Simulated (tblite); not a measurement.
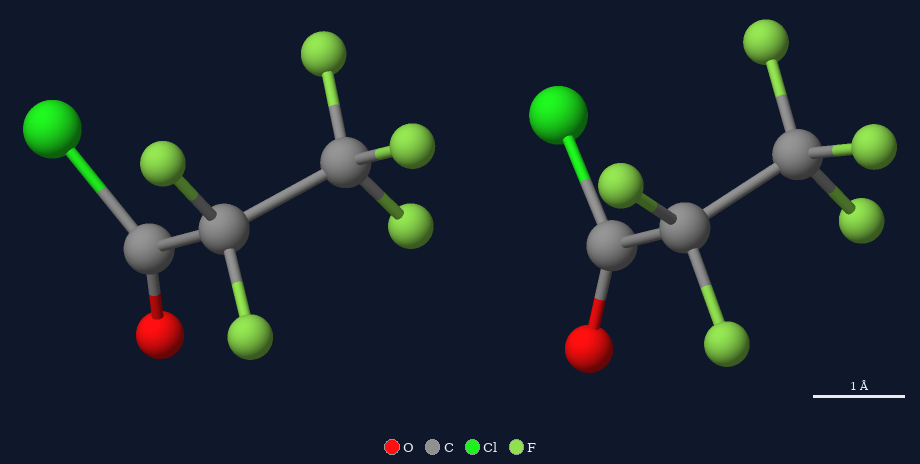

Two geometries of C3OClF5, drawn at one scale. One is the start of a relaxation, the other its converged end. The picture is a ball-and-stick view, seen from a free direction.

These are results of GFN2-xTB geometry optimisation, gas phase (tblite 0.8.0), not measurements. 

Q: Which geometry has the lower energy?

A: The left one is the relaxed one. The atom that moves furthest after the best rigid fit is the Cl atom (0.68 Å). Largest moves by element: Cl 0.68 Å, O 0.51 Å, F 0.29 Å, C 0.12 Å. Near-neighbour distances that change, for instance: C–C 1.480 → 1.553 Å, C–O 1.242 → 1.181 Å, C–F 1.390 → 1.329 Å, C–F 1.407 → 1.346 Å. Among the angles between lasting bonds that change: F–C–C 114.9° → 108.7°, Cl–C–C 117.6° → 111.7°, F–C–F 112.7° → 108.1°. Groups turn about C–C by about 35°. The energy falls by 64.1 kJ/mol in 73 geometry steps.

Timing: the GFN2-xTB geometry optimisation behind this (10 atoms in its input) took 0.35 s of wall time on one thread of Arm Neoverse V2, with a peak memory of 0.18 GiB. The host was shared with other jobs, which can slow a run.
